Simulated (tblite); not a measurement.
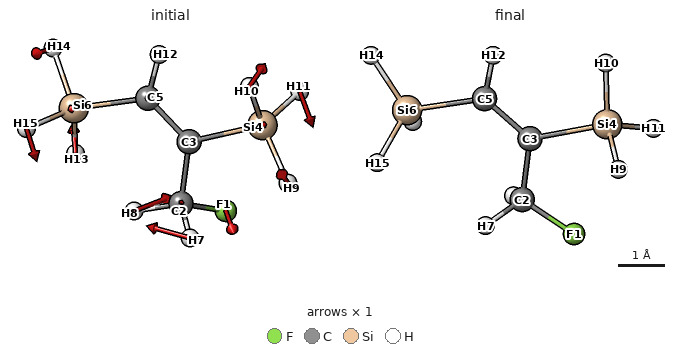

The structure of C$_{3}$H$_{9}$FSi$_{2}$ before (left) and after (right) a relaxation, at one scale. The red arrows give the displacements, at their true length.

The picture is a ball-and-stick view, seen at a tilt.

All numbers below come from GFN2-xTB geometry optimisation, gas phase in tblite. 

### Describe what moved and what it gained.

After 128 geometry steps the energy has fallen by 0.317 eV. H8 moves most after the best rigid fit: 1.17 Å. Largest moves by element: H 1.17 Å, F 1.16 Å, Si 0.20 Å, C 0.11 Å. Near-neighbour distances that change, for instance: C5–Si6 1.840 → 1.882 Å, Si4–H10 1.502 → 1.465 Å, C3–Si4 1.861 → 1.895 Å, Si6–H15 1.494 → 1.467 Å. Bond angles that change, for instance: F1–C2–H8 113.5° → 106.5°, Si4–C3–C5 118.3° → 124.4°, H14–Si6–H15 105.1° → 109.9°. Among other motions, groups turn about C2–C3 by about 65°, C3–Si4 by about 40°, C5–Si6 by about 30°.
